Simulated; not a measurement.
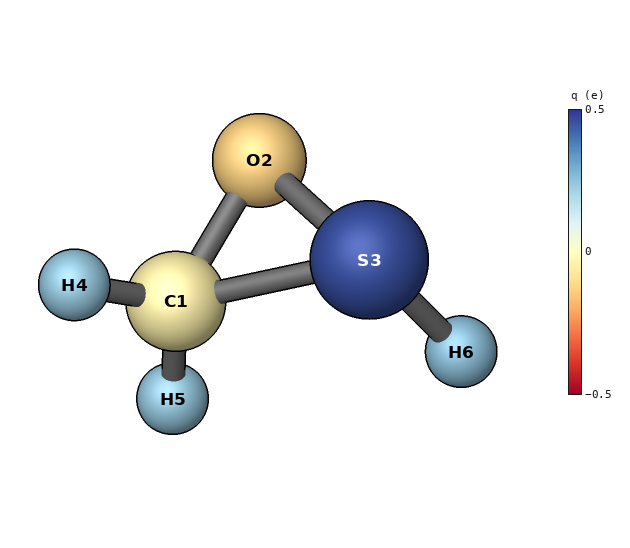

Atoms are coloured by their Mulliken charges. The species has charge +1 and is a spin singlet. The computed structure is the end point of a PBE0-D4/def2-TZVP optimisation. No frequency run is at hand to confirm it as a minimum. Properties computed with RKS PBE0-D4/def2-TZVP.

Q: Which atom carries the highest charge (most positive or least negative)?

A: S3 (0.45 e).

Q: And the lowest?

A: O2 (−0.12 e).

List the Mulliken charges.

```csv
atom,value (e)
C1,−0.04
O2,−0.12
S3,0.45
H4,0.23
H5,0.23
H6,0.25
```

Mulliken values depend strongly on the basis set and can even reverse the polarity of a bond.

Time and hardware: the PBE0-D4/def2-TZVP relaxation behind this (6 atoms in its input) needed 8.5 s on 2 threads of AMD EPYC 9B14. The host was shared, and the program was a development build.
